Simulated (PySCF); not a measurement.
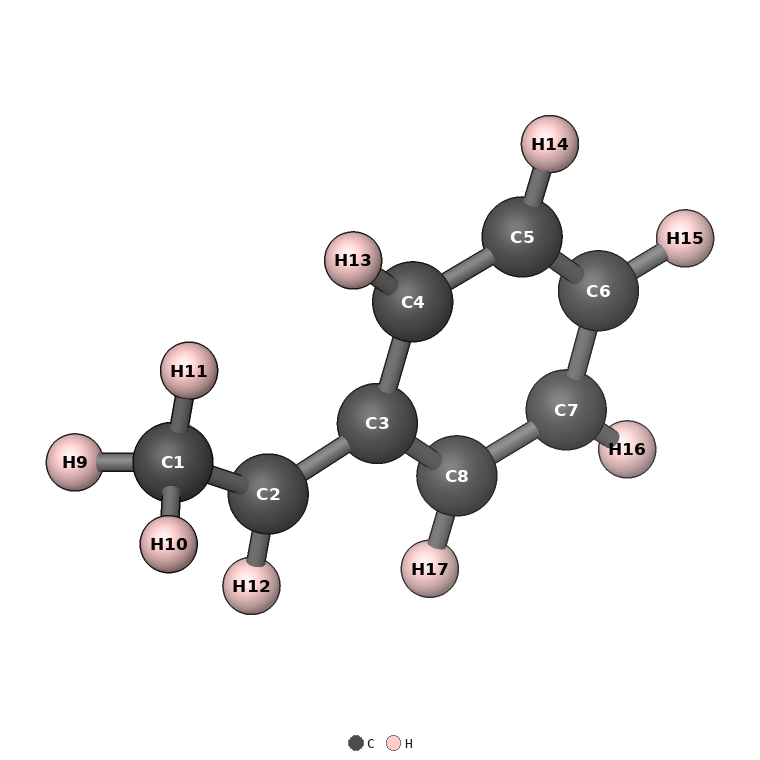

Charge +1, singlet. The geometry was computed by an optimisation with PBE0-D3(BJ)/def2-SVP. No frequency run is at hand to confirm it as a minimum. Method: delta-SCF UKS SCAN, pcX-2 on the ionised atom, pcseg-1 elsewhere, spin-free X2C (PySCF 2.14.0).

Give the core-electron binding energies (to vacuum) of C1 1s, C2 1s, C3 1s, C4 1s, C5 1s, C6 1s.

| atom | level | binding energy (eV) |
| --- | --- | --- |
| C1 | 1s | 295.7 |
| C2 | 1s | 296.5 |
| C3 | 1s | 296.1 |
| C4 | 1s | 295.5 |
| C5 | 1s | 295.2 |
| C6 | 1s | 295.5 |

Run time: the PySCF run behind this (17 atoms in its input) needed 92 s of wall time on one thread (processor not recorded).
